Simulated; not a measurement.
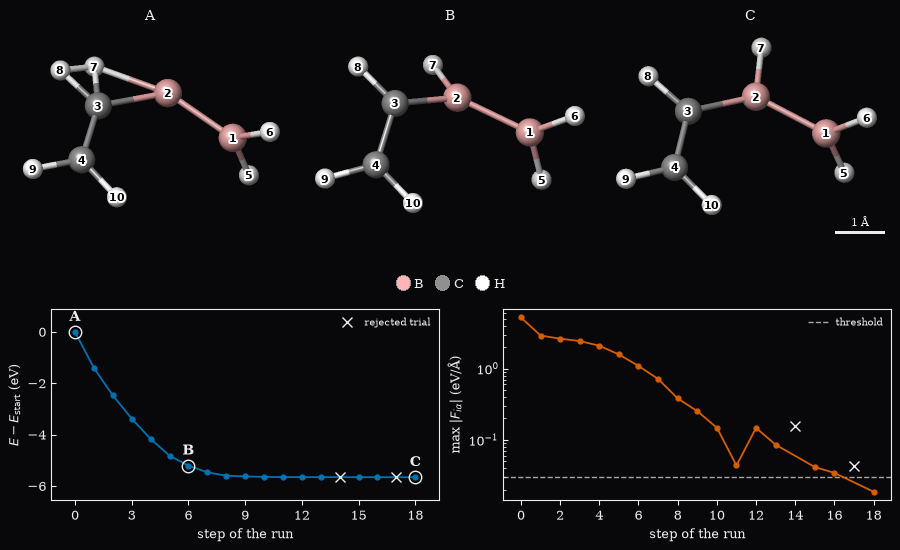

Frames of a relaxation of C$_{2}$H$_{6}$B$_{2}$, marked on the history of the run. The picture is a ball-and-stick view, seen at a tilt.



Theory: RKS PBE-D4/def2-SVP.

The input:
```yaml
crystal:
  periodic: [false, false, false]
  atoms:
    - {symbol: B, position_ang: [-0.028040, 1.782219, 0.011517]}
    - {symbol: B, position_ang: [-0.124499, 0.381944, 0.863938]}
    - {symbol: C, position_ang: [-0.033577, -1.081315, 0.379075]}
    - {symbol: C, position_ang: [0.144792, -1.399451, -0.908111]}
    - {symbol: H, position_ang: [-1.002165, 2.338361, -0.418095]}
    - {symbol: H, position_ang: [1.008559, 2.370834, -0.136097]}
    - {symbol: H, position_ang: [-0.419774, -1.139397, 1.364508]}
    - {symbol: H, position_ang: [-0.115419, -1.904387, 1.087165]}
    - {symbol: H, position_ang: [0.207982, -2.427976, -1.254285]}
    - {symbol: H, position_ang: [0.234933, -0.632840, -1.672903]}
basis:
  gaussian: {orbitals: def2-SVP}
hamiltonian: {xc: pbe, dispersion: d4}
relax: {f_tol: 0.03, max_steps: 250}
```

Launched with:
```bash
dft run in.yaml --threads 2 --pin off --events-out ev --progress --plain --max-ram 4352MiB
```

**Describe the path.**

H7 moves most after the best rigid fit: 1.52 Å. By element the largest moves are H 1.52 Å, C 0.27 Å, B 0.26 Å. Near-neighbour distances that change, for instance: H7–H8 0.869 → 2.689 Å, C3–H7 1.060 → 2.390 Å, B2–H7 1.629 → 1.236 Å, B1–H5 1.201 → 1.223 Å. Bonds break, among them: C3–H7 (1.06 → 2.39 Å). Bond angles that change, for instance: B1–B2–C3 129.9° → 133.5°. Over 16 accepted moves (18 points after the start) the energy falls by 5.654 eV. The largest force component goes from 5.2 to 0.019 eV/Å. The line search rejected the trial steps at points 14, 17 of the run, counted from 0. The run took 18 s on 2 threads of Intel Xeon 6975P-C, on a shared host. From step 0 to 6: H7 moves most (1.03 Å), energy −5.202 eV. From step 6 to 18: H7 moves most (0.68 Å), energy −0.452 eV.

| step | E − E(0), eV | largest force component, eV/Å | note |
| --- | --- | --- | --- |
| 0 | 0.0000 | 5.2112 |  |
| 1 | -1.4022 | 2.9107 |  |
| 2 | -2.4674 | 2.6262 |  |
| 3 | -3.3723 | 2.4347 |  |
| 4 | -4.1650 | 2.0923 |  |
| 5 | -4.8145 | 1.5794 |  |
| 6 | -5.2018 | 1.0905 |  |
| 7 | -5.4648 | 0.7156 |  |
| 8 | -5.5944 | 0.3818 |  |
| 9 | -5.6242 | 0.2534 |  |
| 10 | -5.6408 | 0.1483 |  |
| 11 | -5.6480 | 0.0439 |  |
| 12 | -5.6503 | 0.1474 |  |
| 13 | -5.6515 | 0.0857 |  |
| 14 | -5.6464 | 0.1560 | rejected |
| 15 | -5.6531 | 0.0417 |  |
| 16 | -5.6538 | 0.0345 |  |
| 17 | -5.6538 | 0.0426 | rejected |
| 18 | -5.6542 | 0.0188 |  |
